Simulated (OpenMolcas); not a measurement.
**A workflow on MoBr3O (MoOBr3)**

We compute a series of 9 runs (ROHF/ANO-RCC-MB, CASSCF(1,5)/ANO-RCC-VDZP, CASPT2(1,5)/ANO-RCC-VDZP, SC-NEVPT2(1,5)/ANO-RCC-VDZP, MC-PDFT[ftBLYP](1,5)/ANO-RCC-VDZP, CASPT2[IPEA 0.5](1,5)/ANO-RCC-VDZP) of MoBr3O (MoOBr3). 

The calculation is run with OpenMolcas 26.06.

1 further run of the same task is left out (it didn't finish).

### 1 The system as given

MoBr3O: 5 atoms, total charge 0, spin state doublet. As SMILES, `[O]=[Mo]([Br])([Br])[Br]`. Geometry: a GFN2-xTB relaxation, a rough one for these elements and not checked as a minimum.

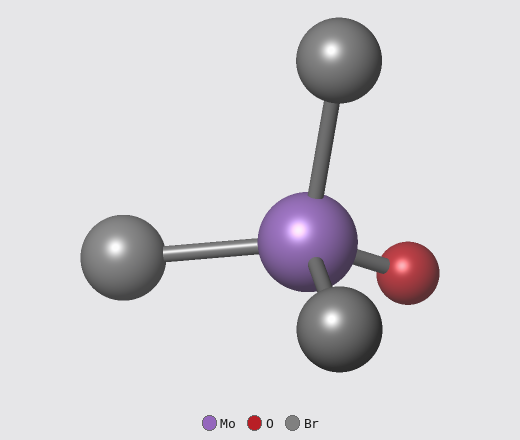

Viewed from a chosen angle; molybdenum purple, oxygen red, bromine grey.

### 2 A single-point energy at ROHF/ANO-RCC-MB (DKH2) (run 1)

Contents of step1.input:

```
&GATEWAY
  COORD
  5
  angstrom
  Mo       0.166560      -0.002350       0.276140
  O       -0.097970      -0.017510       1.881310
  Br       2.241340       0.009740      -0.805910
  Br      -1.156260       1.795910      -0.659180
  Br      -1.153670      -1.785790      -0.692360
  BASIS=ANO-RCC-MB
  GROUP=NoSym

&SEWARD

&SCF
  UHF
  SPIN=2
  PRORBITALS=1 2

&RASSCF
  FILEORB=$Project.UnaOrb
  SPIN=2
  NACTEL=1 0 0
  INACTIVE=77
  RAS2=1
  OUTORBITALS=Canonical
  ORBLISTING=NoCore
```

Run with:

```sh
export MOLCAS_MEM=1860
pymolcas step1.input > step1.log
```

What it wrote, shortened:

```text
--- Start Module: gateway ---
[...]
--- Stop Module: gateway /rc=_RC_ALL_IS_WELL_ ---
[...]
      Basis functions           86
[...]
--- Start Module: scf ---
[...]
       Convergence after  28 Iterations
[...]
::    Total SCF energy                             -11933.5117677557
[...]
      Total spin, S                                     0.6748008359
[...]
--- Stop Module: scf /rc=_RC_ALL_IS_WELL_ ---
[...]
--- Start Module: rasscf ---
[...]
      Number of active orbitals                  1
[...]
      Spin quantum number                      0.5
[...]
      Active orbitals                            1
[...]
      Number of CSFs                             1
[...]
      Number of root(s) required                 1
[...]
      Convergence after 17 iterations
[...]
      printout of CI-coefficients larger than  0.05 for root  1
      energy=  -11933.505866
      conf/sym  1     Coeff  Weight
             1  u   1.00000 1.00000
      Natural orbitals and occupation numbers for root  1
      sym 1:   1.000000
      ************************************************************************************************************************
      *                                                    Final results                                                     *
[...]
::    RASSCF root number  1 Total energy: -11933.50586647
[...]
      Total electronic charge=  155.000000
      Total            charge=   -0.000000
[...]
      Dipole Moment (debye):
      Origin of the operator (angstrom)=    0.0266    0.0030   -0.3226
                   X=  1.4297E+00               Y= -1.1725E-03               Z=  4.6285E-01           Total=  1.5027E+00
      Quadrupole Moment (debye*angstrom):
[...]
--- Stop Module: rasscf /rc=_RC_ALL_IS_WELL_ ---
[...]
```

Wall time 45 s (1 thread of Arm Neoverse V2, shared host); peak memory 0.5 GiB.

### 3 The vertical excitations at CASSCF(1,5)/ANO-RCC-VDZP (DKH2, RICD fitting, 5 states averaged) (run 2)

Contents of step2.inp:

```
* Br3MoO CASSCF
>>> EXPORT MOLCAS_PRINT=2

&GATEWAY
 Coord
 5
 angstrom
 Mo       0.166560      -0.002350       0.276140
 O       -0.097970      -0.017510       1.881310
 Br       2.241340       0.009740      -0.805910
 Br      -1.156260       1.795910      -0.659180
 Br      -1.153670      -1.785790      -0.692360
 Basis
 ANO-RCC-MB
 Group
 NoSym

&SEWARD

&RASSCF
 FileOrb
 $CurrDir/step1.RasOrb
 Spin
 2
 Nactel
 1 0 0
 Inactive
 77
 Ras2
 5
 CIRoot
 5 5 1
 OrbListing
 Nothing
>>> COPY $Project.RunFile RUNFIL1
>>> COPY $Project.RasOrb INPORB

&GATEWAY
 Coord
 5
 angstrom
 Mo       0.166560      -0.002350       0.276140
 O       -0.097970      -0.017510       1.881310
 Br       2.241340       0.009740      -0.805910
 Br      -1.156260       1.795910      -0.659180
 Br      -1.153670      -1.785790      -0.692360
 Basis
 ANO-RCC-VDZP
 Group
 NoSym
 RICD

&SEWARD
>>> COPY $Project.RunFile RUNFIL2

&EXPBAS

&RASSCF
 FileOrb
 $Project.ExpOrb
 Spin
 2
 Nactel
 1 0 0
 Inactive
 77
 Ras2
 5
 CIRoot
 5 5 1
 OrbListing
 NoCore
 OrbAppear
 Compact
```

Run with:

```sh
export MOLCAS_MEM=1860
pymolcas step2.inp > step2.log
```

What it wrote, shortened:

```text
--- Start Module: gateway ---
[...]
      Basis functions           86
[...]
      Number of active orbitals                  5
[...]
      Spin quantum number                      0.5
[...]
      Active orbitals                            5
[...]
      Number of CSFs                             5
[...]
      Number of root(s) required                 5
[...]
      Convergence after 17 iterations
[...]
      Natural orbitals and occupation numbers for root  1
      sym 1:   1.000000   0.000000   0.000000   0.000000  -0.000000
      Natural orbitals and occupation numbers for root  2
      sym 1:   0.000000   1.000000  -0.000000  -0.000000  -0.000000
      Natural orbitals and occupation numbers for root  3
      sym 1:   0.000000   0.000000   1.000000   0.000000   0.000000
[...]
::    RASSCF root number  1 Total energy: -11933.49982987
::    RASSCF root number  2 Total energy: -11933.47397584
[...]
      Basis functions          138
[...]
--- Start Module: expbas ---
[...]
      Convergence after 19 iterations
[...]
::    RASSCF root number  2 Total energy: -11933.67007930
::    RASSCF root number  3 Total energy: -11933.61211926
::    RASSCF root number  4 Total energy: -11933.59761033
::    RASSCF root number  5 Total energy: -11933.55686780
[...]
```

Run time: 87 s. Hardware: 1 thread of Arm Neoverse V2, shared host; peak memory 0.5 GiB.

The roots found:

```tsv
excited state	energy (eV)
1	0.654
2	2.231
3	2.626
4	3.734
```

Run 3 isn't shown in full; the table further down has it.

(Part 1 of 3 ends here.)
